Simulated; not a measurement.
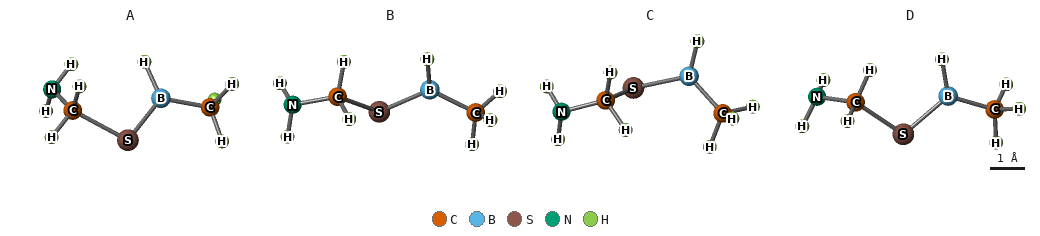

4 geometries from one relaxation of C₂H₈BNS (coarse preliminary run), in shuffled order. Style: ball-and-stick. Shown face on.

The start comes from a force field.

All numbers below come from RKS PBE-D4/def2-SVP. Set-up: force threshold 0.03 eV/Å; at most 200 steps.

Question: Put them in the order of the run, from the start to the converged end.

Answer: C, B, D, A. They are steps 0, 7, 19, 39, at +31.2 kcal/mol, +6.36 kcal/mol, +0.88 kcal/mol relative to the last. Over 35 accepted moves (39 points after the start) the energy falls by 31.2 kcal/mol. Largest force component: 3.5 eV/Å at the start, 0.022 eV/Å at the end. The line search rejected the trial steps at points 14, 21, 22, 25 of the run, counted from 0. The forces were under the threshold at step 23 (counted from 0), but the run went on from there. The atom that moves furthest after the best rigid fit is the S atom (2.40 Å). Largest moves by element: S 2.40 Å, H 1.69 Å, N 0.91 Å, B 0.77 Å, C 0.67 Å. Near-neighbour distances that change, for instance: B–S 1.863 → 1.779 Å, C–H 1.189 → 1.108 Å, B–H 1.149 → 1.224 Å, C–S 1.845 → 1.918 Å. Bond angles that change, for instance: B–S–C 96.8° → 102.7°, H–C–H 103.2° → 108.4°, H–C–H 110.2° → 105.1°. Among other motions, groups turn about C–S by about 125°, B–S by about 90°. Cost: 42 s on 4 threads of Arm Neoverse V2, with other jobs on the host.
